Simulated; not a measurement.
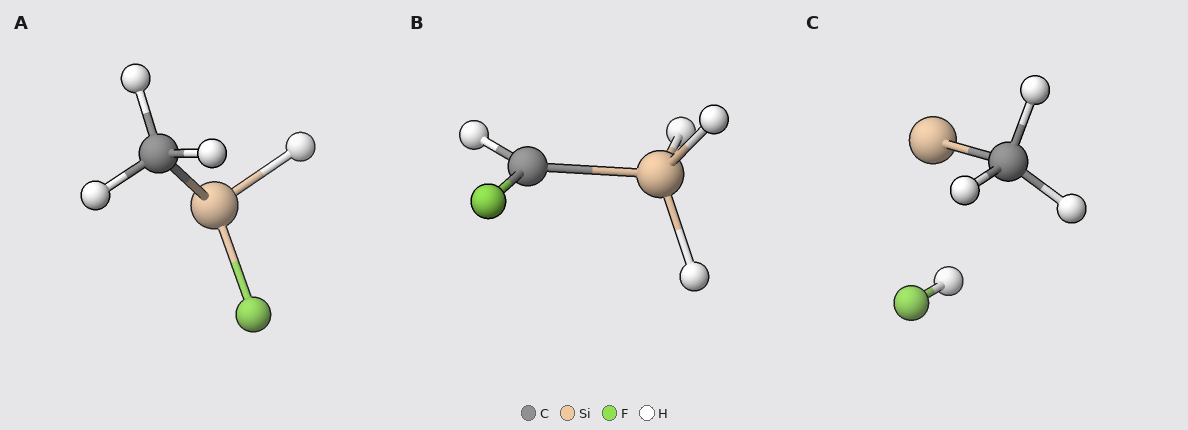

3 stationary structures of one formula. The species is neutral and a spin doublet. Geometries: PBE-D4/def2-SVP. Electronic energies: PBE-D4/def2-SVP, without zero-point energy. No frequency run is at hand to confirm each as a minimum. Each is one conformer, not always the lowest.

> Which is lowest in energy, and by how much?

A is lowest (C1); B lies 2.390 eV above it, C lies 2.564 eV above it (C1).

Time and hardware: 3 timed runs behind this (inputs of 7 atoms) took 11 to 81 s of wall time each, on 2 threads of Arm Neoverse V1. The hosts were shared, so the times are rough. The program was a development build.
